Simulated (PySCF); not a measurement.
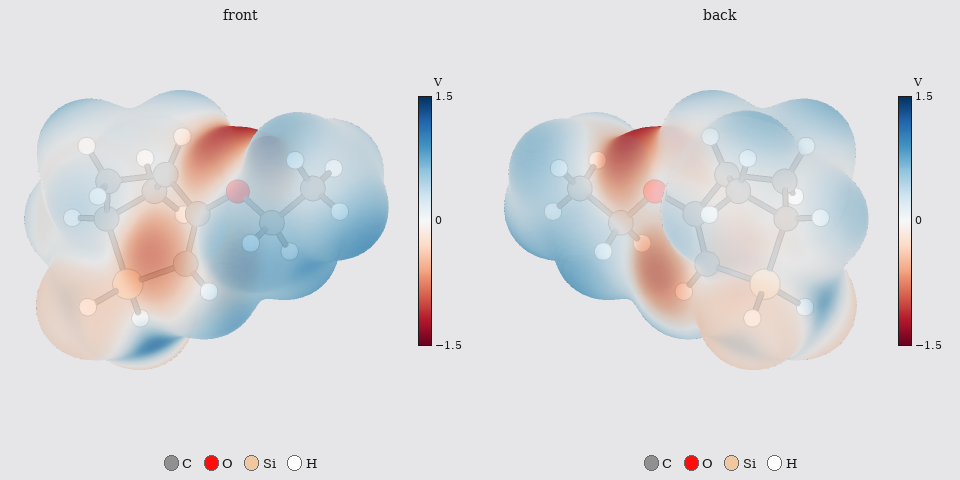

C$_{8}$H$_{14}$OSi. The molecular electrostatic potential painted on the density surface at 0.002 e/bohr³, seen from the front and from behind; red is negative and blue positive.

Geometry: GFN2-xTB.

The calculation used PBE0/pcSseg-1, SCF density, gas phase, non-relativistic in PySCF.

```yaml
atoms:
  - { symbol: C, position_ang: [3.8024, -0.1348, 0.6069] }
  - { symbol: C, position_ang: [2.5780, 0.2460, -0.2098] }
  - { symbol: O, position_ang: [1.4322, -0.2227, 0.4724] }
  - { symbol: C, position_ang: [0.2094, 0.0022, -0.0726] }
  - { symbol: C, position_ang: [-0.0624, 0.6365, -1.2195] }
  - { symbol: Si, position_ang: [-1.8495, 0.8019, -1.7300] }
  - { symbol: C, position_ang: [-2.6604, -0.0904, -0.2641] }
  - { symbol: C, position_ang: [-1.8840, -1.3945, -0.0318] }
  - { symbol: C, position_ang: [-0.8819, -0.5657, 0.7901] }
  - { symbol: C, position_ang: [-2.0135, 0.4508, 1.0189] }
  - { symbol: H, position_ang: [4.7021, 0.2123, 0.1067] }
  - { symbol: H, position_ang: [3.8516, -1.2142, 0.7222] }
  - { symbol: H, position_ang: [3.7460, 0.3156, 1.5942] }
  - { symbol: H, position_ang: [2.5195, 1.3371, -0.3274] }
  - { symbol: H, position_ang: [2.6271, -0.2093, -1.2089] }
  - { symbol: H, position_ang: [0.7342, 1.0377, -1.8266] }
  - { symbol: H, position_ang: [-2.2961, 2.1993, -1.7961] }
  - { symbol: H, position_ang: [-2.1485, 0.1055, -2.9878] }
  - { symbol: H, position_ang: [-3.7471, -0.1616, -0.2743] }
  - { symbol: H, position_ang: [-2.4262, -2.1044, 0.5931] }
  - { symbol: H, position_ang: [-1.4889, -1.9114, -0.9052] }
  - { symbol: H, position_ang: [-0.4381, -1.0349, 1.6689] }
  - { symbol: H, position_ang: [-1.7286, 1.5017, 1.0374] }
  - { symbol: H, position_ang: [-2.5888, 0.2170, 1.9149] }
```

Describe the electrostatic potential map.

The most negative region (about −1.1 V, or −25 kcal/mol for a unit charge) lies over O3, the most positive (about +0.8 V, or +18 kcal/mol for a unit charge) over C2, Si6 and H11. O3 is a likely acceptor of a hydrogen bond.

How polar is the molecule by this calculation?

Its dipole moment is 1.18 D.

Time and hardware: the PBE0/pcSseg-1 NMR shielding run behind this (24 atoms in its input) needed 3.6 min (wall time) on one thread of Intel Xeon at 2.5 GHz, with a peak memory of 1.1 GiB. The host was shared, so the time is rough.
